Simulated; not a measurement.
BH₃NNaO

Input file:

```
basis:
  gaussian:
    orbitals: def2-TZVPD
crystal:
  periodic: [false, false, false]
  atoms:
    - {symbol: B, position_ang: [-0.847366, 0.527963, -0.069753]}
    - {symbol: "N", position_ang: [-1.598782, -0.774896, -0.375445]}
    - {symbol: Na, position_ang: [-2.354016, -0.250448, 1.788787]}
    - {symbol: O, position_ang: [-1.348585, 1.334867, 0.812206]}
    - {symbol: H, position_ang: [-2.442736, -0.564794, -0.912529]}
    - {symbol: H, position_ang: [-1.068394, -1.430951, -0.946154]}
    - {symbol: H, position_ang: [0.234306, 0.661667, -0.649180]}
hamiltonian:
  xc: {name: PBE0}
output: {forces: true, orbitals: {seedname: orbitals}}
```

Launched as:

```sh
dft run input.yaml --threads 1 --pin off --max-ram 2610MiB --events-out events.jsonl --progress --plain --runs-dir runs
```

Geometry: PBE0-D3(BJ)/def2-SVP.

Method: isolated molecule in a Gaussian basis; Kohn-Sham density functional theory, functional PBE0.

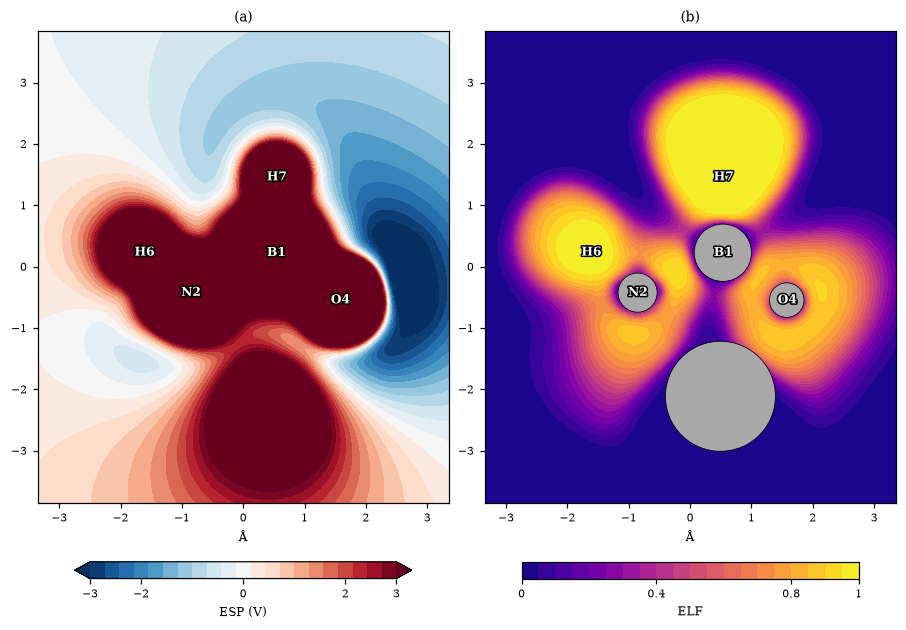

Figure 1. (a) molecular electrostatic potential; (b) ELF on the plane of atoms N2, B1 and O4. Grey discs cover the atomic cores in the ELF map.

Question: Read the bonding off the picture.

Answer: The section cuts through B, N, O and H sites. B–O (1.30 Å): the ELF peaks at about 0.85 between the atoms; a short, strongly polar bond. B–N (1.53 Å): the ELF peaks at about 0.95 between the atoms (a shared but strongly polarised pair). N–H (1.02 Å): the ELF climbs to about 1 towards the hydrogen, as it does in any bond to H (a covalent bond by its length). B–H (1.23 Å): the ELF climbs to about 1 towards the hydrogen (an ordinary covalent bond to hydrogen). In this plane, outside the dense part of the molecule, the potential is most negative (−4.3 V) near O4.

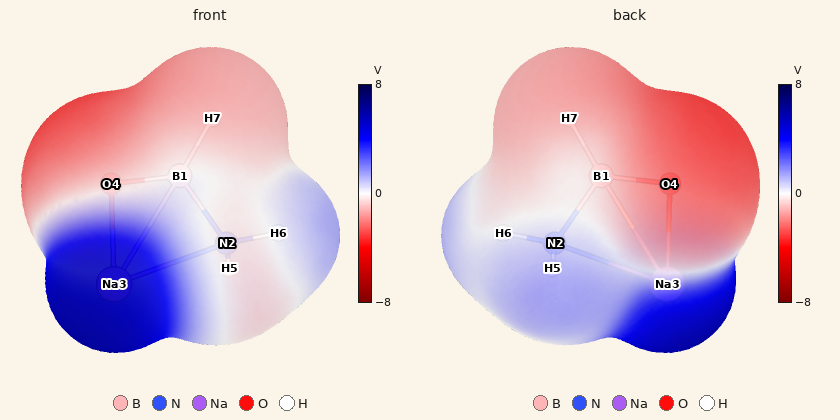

Figure 2. The electrostatic potential painted on the density surface at 0.002 e/bohr³, seen from the front and from behind; the colour scale runs from red (negative) to blue (positive).

Question: Where is the surface potential most negative and most positive?

Answer: The most negative region (about −3.0 V, or −69 kcal/mol for a unit charge) lies over O4, the most positive (about +5.9 V, or +136 kcal/mol for a unit charge) over Na3. O4 is a likely acceptor of a hydrogen bond.

Question: What dipole moment does the calculation give?

Answer: Its dipole moment is 6.95 D.

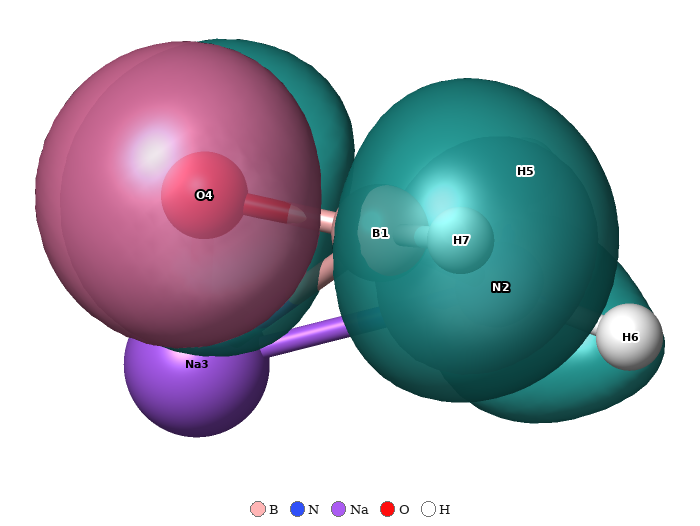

Figure 3. One frontier orbital at ±0.08 Å⁻³ᐟ² (teal and pink are the two phases), seen from one side.

Question: Which orbital is it: HOMO or LUMO?

Answer: The HOMO, at −5.89 eV. Its weight (Hirshfeld) is mainly on O4 (about 55 %), H7 (about 15 %), B1 (about 15 %) and N2 (about 10 %).

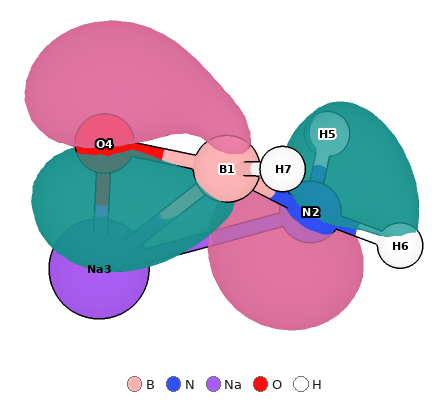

Figure 4. The HOMO−1 at ±0.15 Å⁻³ᐟ² (teal and pink are the two phases), seen from one side.

Question: Describe this orbital and give its energy.

Answer: Its weight (Hirshfeld) is mainly on O4 (about 50 %), N2 (about 30 %) and B1 (about 10 %); largely a combination of lone pairs on O4 and N2. Its energy is −7.02 eV.

The run behind this (7 atoms in its input) took 9.3 s on one thread of AMD EPYC (Zen 3). The host was shared, and the program was a development build.
